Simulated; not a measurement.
# AuS (rocksalt): a single-point run

The task is a single-point run on AuS (rocksalt). The structure is shown as the input types it.

Method: DFT PBE, scalar-relativistic, plane waves, PAW.

### Step 1. The starting structure

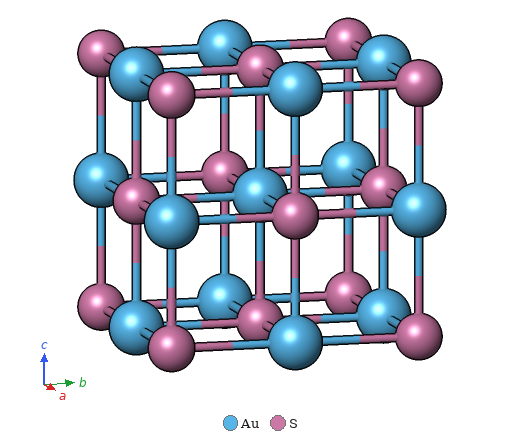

The starting structure, seen slightly off an axis (gold blue, sulfur pink). Atoms on the faces are drawn again on the opposite ones. The cell drawn here is the conventional one.

As a file:

```
Au S
1.0
     0.00000    2.63182    2.63182
     2.63182    0.00000    2.63182
     2.63182    2.63182    0.00000
Au S
1 1
Direct
  0.50000 0.50000 0.50000
  0.00000 0.00000 0.00000
```

### Step 2. Running it

Contents of input.yaml:

```yaml
crystal:
  lattice:
    - [0.0, 2.6318208702, 2.6318208702]
    - [2.6318208702, 0.0, 2.6318208702]
    - [2.6318208702, 2.6318208702, 0.0]
  atoms:
    - { symbol: Au, position: [0.5, 0.5, 0.5] }
    - { symbol: S, position: [0.0, 0.0, 0.0] }
basis:
  ecutwfc: 420
  ecutrho_ratio: 4
kpoints:
  mp_grid: { grid: [12, 12, 12] }
hamiltonian:
  xc: pbe
scf:
  occupations: { method: methfessel_paxton, width: 2.0 }
  max_iter: 75
output:
  forces: true
  stress: true
```

Started as:

```bash
> dft run input.yaml --threads 2 --pin off --max-ram 2662MiB --backend cpu --events-out ev --progress --plain --runs-dir out
```

Standard output:

```text
Warning: RAYON_NUM_THREADS=2 ignored (pool sized by the plan → 2); use --threads N
band count auto-derived: 21 (N_el = 25.0; filled up to band 13; 17 by the electrons, moments and atoms)
Engine: dft, aarch64-unknown-linux-gnu
Pseudopotentials: kind: paw
Pseudopotential: Au, paw, valence charge 19, recommended cutoff 420 eV (normal), Au.paw
Pseudopotential: S, paw, valence charge 6, recommended cutoff 420 eV (normal), S.paw
Functional definition: PBE
  parameter kappa = 0.804
  parameter beta = 0.06672455060314922
  exchange = pbe_x(kappa = kappa, mu = beta*pi^2/3)
  correlation = pbe_c(beta = beta)
Crystal: 2 atoms, lattice volume = 36.459 Å³
Basis set: ecut = 420 eV, 725 PW (Γ), exchange–correlation on 50×50×50 points (8 copies of the dense FFT grid, shifted against one another)
Bands: 21, of which v1, the nominal top of the filled ones, is band 13 counted from 1 (12 counted from 0)
Symmetry: 48 space group operations
Space group: Fm-3m (ITA 225), of the structure as read, at distance tolerance 3.3e-5 Å
k-points: 72 of 1728
Non-local potential: Au, projectors of the file, l = 0: 3, l = 1: 2, l = 2: 2, l = 3: 1
Non-local potential: S, projectors of the file, l = 0: 2, l = 1: 2, l = 2: 2
PAW form: soft (Blöchl's): semilocal exchange-correlation on the pseudo side does not see the compensation charge
PAW one-centre angular grid: Au, 590 points (default); XC on 64 Gauss nodes
PAW one-centre angular grid: S, 110 points (default); XC on 64 Gauss nodes
Initial density: superposition of atomic densities (neutral atoms: chi_scale 0, normalization atom), corrected by the library's trained network
Initial wavefunctions: pseudopotential atomic-orbital guess
Functional: x = pbe(κ = 0.804, μ = 0.2195149727645171), c = pbe(β = 0.06672455060314922)
SCF iter   1: F=—  HF=-14050.971115 eV  |F-HF|=—  |Δ(HF+E_count)|=         —  Δρ=5.39e-3  dr2=1.03e-2  ethr=1.77e-3  ⟨swp⟩=4.7  Hψ=7021  notcnv=0
preconditioner: auto → Kerker (q_TF=auto, 2.562 Å⁻¹)  [metal: Δε(μ)=0.039 eV  Ē_g=14.691 eV  σ=2.000 eV  W_gap=0.02  n_scr=14 (ndim 8)  ℏωp=25.4 eV  f_vac=0.000  D(μ)=0.88/eV (n_scr^D=8)]
SCF iter   2: F=—  HF=-14050.969422 eV  |F-HF|=—  |Δ(HF+E_count)|=   1.69e-3  S|Δr|=    0.00e0  Δρ=2.96e-3  dr2=1.69e-3  ethr=4.10e-5  ⟨swp⟩=1.0  Hψ=2095  notcnv=0
SCF iter   3: F=—  HF=-14050.969017 eV  |F-HF|=—  |Δ(HF+E_count)|=   4.05e-4  S|Δr|=    0.00e0  Δρ=8.26e-4  dr2=1.28e-4  ethr=6.77e-6  ⟨swp⟩=1.6  Hψ=1801  notcnv=0
SCF iter   4: F=—  HF=-14050.968990 eV  |F-HF|=—  |Δ(HF+E_count)|=   2.67e-5  S|Δr|=    0.00e0  Δρ=1.40e-4  dr2=4.10e-6  ethr=5.14e-7  ⟨swp⟩=2.1  Hψ=1904  notcnv=0
SCF iter   5: F=—  HF=-14050.968957 eV  |F-HF|=—  |Δ(HF+E_count)|=   3.31e-5  S|Δr|=    0.00e0  Δρ=2.96e-5  dr2=2.41e-7  ethr=1.64e-8  ⟨swp⟩=2.3  Hψ=2101  notcnv=0
SCF iter   6: F=-14050.968958 eV  HF=-14050.968958 eV  |F-HF|=1.74e-8  |Δ(HF+E_count)|=   2.51e-7  S|Δr|=    0.00e0  Δρ=6.50e-6  dr2=1.37e-8  ethr=4.00e-10  ⟨swp⟩=4.0  Hψ=4331  notcnv=0
SCF 1 converged in 6 iterations: F = -14050.968958 eV  dr2 = 1.37e-8
SCF converged after 6 iterations
Stability not checked: this state was not tested for a lower state beside it, because cold or Methfessel-Paxton smearing, or corrected tetrahedra, fill the levels in a way that the test cannot read (fill_not_monotonic; see scf.lower_state_search)
Free energy (F): -14050.968958 eV
Harris-Foulkes:  -14050.968958 eV  (|F-HF|=1.74e-8)
Internal energy: -14051.273543 eV  (E = F + TS)
E sigma→0 (E₀):  -14051.045104 eV
Entropy (-TS):   0.304586 eV (152.293 meV/atom)
Fermi energy:    13.012577 eV
--- Per-component energies (eV) ---
  E_band       = -306.986423
  E_kinetic    = 709.841239
  E_local      = -2415.500990  (includes V_loc(G=0)·N_el)
  E_nonlocal   = 103.460458
  E_hartree    = 1011.748110
  E_xc         = -324.055689
  E_vxc        = -361.319151  (∫ρ·V_xc dr)
  E_paw        = -10307.185608  (= ΣΔE_a)
  E_vpaw       = -366.965830  (= ΣTr[D̂ρ^β])
  E_aug_tail   = 0.001440  (compensation charges beyond the density's cutoff)
  E_ewald      = -2829.582502
  E_smearing   = 0.304586  (= −TS)
  E_closure    = 0.000000  (closes the sum)
  Σ components = -14050.968958   (vs F -14050.968958, Δ=0.00e0)
--- Forces (eV/Å), atoms counted from 1 ---
  atom   1  Au     0.00000000    -0.00000000     0.00000000
  atom   2  S     -0.00000000     0.00000000    -0.00000000
  max |Σ_I F_I| component: 1.57e-28 eV/Å
--- Stress (GPa, compression-positive) ---
       -0.917904       0.000000       0.000000
        0.000000      -0.917904      -0.000000
       -0.000000      -0.000000      -0.917904
  P = ⅓ Tr σ = -0.9179 GPa (-9.179 kbar)
```

It took 1.1 s on 2 threads of Arm Neoverse V2, shared host; peak memory 0.32 GiB.

### Step 3. Can this be trusted?

The program finished normally. That alone doesn't make the input a sound one.

In the input, scf.occupations.method is methfessel_paxton; scf.occupations.width is 2.0. Occupations are smeared over electronvolts, wider than many features of the bands.

To check: set scf.occupations.method to gaussian and scf.occupations.width to 0.05.

### Step 4. Second run, to compare

Other changes include scf.max_iter, output requests.

Edit input.yaml of step 2 so:

```diff
@@ -16,4 +16,3 @@
 scf:
-  occupations: { method: methfessel_paxton, width: 2.0 }
-  max_iter: 75
+  occupations: { method: gaussian, width: 0.05 }
 output:
@@ -21 +20,2 @@
   stress: true
+  eigenvalues: true
```

Started as:

```bash
> dft run input.yaml --threads 2 --pin off --max-ram 2662MiB --backend cpu --events-out ev --progress --plain --runs-dir out
```

From the output:

```text
[...]
Basis set: ecut = 420 eV, 725 PW (Γ), exchange–correlation on 50×50×50 points (8 copies of the dense FFT grid, shifted against one another)
[...]
k-points: 72 of 1728
[...]
SCF iter   1: F=—  HF=-14051.006549 eV  |F-HF|=—  |Δ(HF+E_count)|=         —  Δρ=2.73e-3  dr2=3.15e-3  ethr=1.77e-3  ⟨swp⟩=5.2  Hψ=6083  notcnv=0
preconditioner: auto → Kerker (q_TF=auto, 2.562 Å⁻¹)  [metal: Δε(μ)=0.042 eV  Ē_g=10.940 eV  σ=0.050 eV  W_gap=0.38  n_scr=14 (ndim 8)  ℏωp=25.4 eV  f_vac=0.000  D(μ)=1.80/eV (n_scr^D=14)]
SCF iter   2: F=—  HF=-14051.006552 eV  |F-HF|=—  |Δ(HF+E_count)|=   2.98e-6  Δρ=1.16e-3  dr2=4.59e-4  ethr=1.26e-5  ⟨swp⟩=2.1  Hψ=2181  notcnv=0
[...]
SCF iter   5: F=—  HF=-14051.006546 eV  |F-HF|=—  |Δ(HF+E_count)|=   1.31e-6  Δρ=2.73e-5  dr2=2.44e-7  ethr=1.18e-8  ⟨swp⟩=2.1  Hψ=1754  notcnv=0
SCF iter   6: F=-14051.006546 eV  HF=-14051.006546 eV  |F-HF|=1.61e-8  |Δ(HF+E_count)|=   3.31e-7  Δρ=7.45e-6  dr2=1.55e-8  ethr=4.00e-10  ⟨swp⟩=5.7  Hψ=5244  notcnv=0
[...]
SCF converged after 6 iterations
Free energy (F): -14051.006546 eV
[...]
E sigma→0 (E₀):  -14051.005423 eV
[...]
Fermi energy:    13.090366 eV
[...]
  P = ⅓ Tr σ = 0.1196 GPa (1.196 kbar)
[...]
```

Run time: 1 s. Hardware: 2 threads of Arm Neoverse V2, shared host; peak memory 0.32 GiB.

| run | ending | energy change | pressure (GPa) | gap (eV) | force (eV/Å) | cycles | time |
| --- | --- | --- | --- | --- | --- | --- | --- |
| first try | converged | -19.8 meV/atom (σ→0) | -0.9 | 0.00 | 0.00 | 6 | 1.1 s |
| second try | converged | 0 | 0.1 | 0.00 | 0.00 | 6 | 1 s |

### Step 5. Outcome

| quantity | value |
| --- | --- |
| first try | converged, 6 SCF cycles |
| fault in the input | smearing far too wide |
| second try | converged, 6 SCF cycles |
| energy (zero set by the potentials) | -14051.0065 eV |
| pressure | 0.12 GPa |
| gap on the mesh | none (metal on this mesh) |
| largest force | 0.000 eV/Å |

**Reading.** Both runs converge, but the first lies -19.8 meV/atom from the second (σ→0 energies, a poor extrapolation at such a width); in the second, the pressure goes from -0.9 to 0.1 GPa. The second, on usual settings, is the one to trust of the two, though its own convergence isn't tested here.
